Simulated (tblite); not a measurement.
Polarizability calculation of BSiH₃OF₂

BSiH₃OF₂, SMILES FB(F)O[SiH3], computed with GFN2-xTB, R-SCC (tblite 0.8.0).

The geometry comes from this level: PBE0-D4/def2-TZVP.

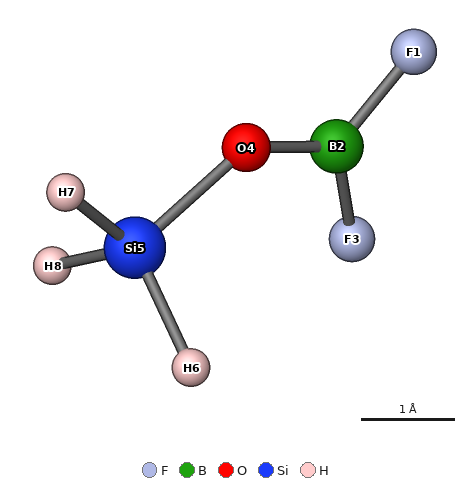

The structure (ball-and-stick view, seen at a tilt; atoms are numbered from 1 in the order of the input).

**The input (script.py)**
```python
"""GFN2-xTB finite-field polarizability"""
import json
import numpy as np
from tblite.interface import Calculator
from tblite.library import ffi
from tblite.interface import symbols_to_numbers

symbols = list(map(str, np.loadtxt("molecule.xyz", skiprows=2, usecols=0, dtype=str, ndmin=1)))
numbers = np.array(symbols_to_numbers(symbols))
positions = np.loadtxt("molecule.xyz", skiprows=2, usecols=(1, 2, 3), ndmin=2) / 0.529177210903

def dipole(field):
    tb = Calculator("GFN2-xTB", numbers, positions, charge=0, uhf=0)
    tb.set("verbosity", 0)
    tb.set("accuracy", 0.01)
    tb.add("electric-field", ffi.new("double[3]", list(field)))
    return tb.singlepoint()

F = 0.001  # field step, atomic units
wfn = dipole([0.0, 0.0, 0.0])
alpha = np.array([(dipole(F * v).get('dipole') - dipole(-F * v).get('dipole')) / (2 * F) for v in np.eye(3)])
print(f"E = {wfn.get('energy'):.8f} Eh")
print("polarizability tensor (bohr^3)")
for row in alpha:
    print("".join(f"{v:12.4f}" for v in row))
w = np.linalg.eigvalsh((alpha + alpha.T) / 2)
print("principal values", np.round(w, 3), " isotropic %.3f" % w.mean())
out = {k: np.asarray(wfn.get(k)).tolist() for k in ("energy", "gradient", "charges", "dipole", "orbital-energies", "orbital-occupations")}
out.update(symbols=symbols, positions=(positions * 0.529177210903).tolist(), alpha=alpha.tolist())
json.dump(out, open("results.json", "w"))
```

**File molecule.xyz**
```
8

F      1.644600    -1.936200     1.091800
B      0.585700    -1.261700     0.687700
F     -0.607700    -1.793900     0.922400
O      0.726600    -0.084400     0.064800
Si    -0.345100     1.014900    -0.568200
H     -1.234600     1.517600     0.506100
H      0.469500     2.116500    -1.124900
H     -1.146900     0.370000    -1.635500
```

Machine: 1 thread of Intel Xeon @ 2.50GHz (Skylake/Cascade Lake), 189 GiB of memory available, shared host.

Launched with:
```bash
python script.py
```

**What the program printed**
```
E = -18.23455806 Eh
polarizability tensor (bohr^3)
     33.7283     -2.8828      1.7390
     -2.8829     39.4047     -5.6957
      1.7389     -5.6958     32.0822
principal values [28.967 32.594 43.654]  isotropic 35.072
```

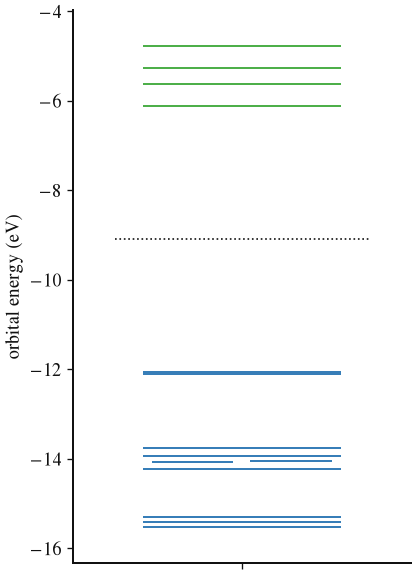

Orbital energies near the frontier; the dotted line parts filled from empty levels, and levels within 0.02 eV of each other stand side by side. Highest filled −12.06 eV, lowest empty −6.13 eV, 5.93 eV apart.

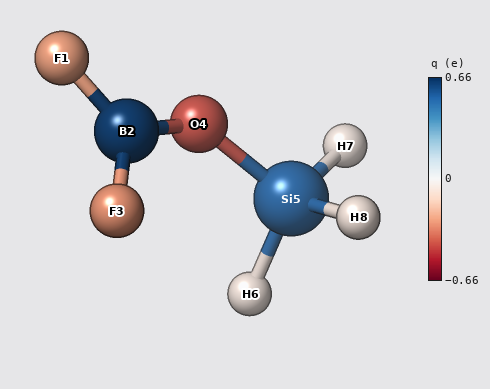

Mulliken charges, as the colour of each atom (ball-and-stick view, seen at an oblique angle; atoms are numbered from 1 in the order of the input). By element: F −0.28 to −0.27, B +0.63, O −0.43, Si +0.53 and H −0.06 e.

**Summary**

| quantity | value |
| --- | --- |
| outcome | converged |
| total energy | −18.234558 hartree |
| basis functions | 28 |
| largest force | 1.271 eV/Å |
| HOMO | −12.06 eV |
| LUMO | −6.13 eV |
| dipole moment | 2.16 D |
| peak memory | 0.067 GiB |

Cost: the tblite run behind this (8 atoms in its input) took 0.41 s of wall time on one thread of Intel Xeon at 2.5 GHz (Skylake/Cascade Lake). The machine was shared with other jobs.
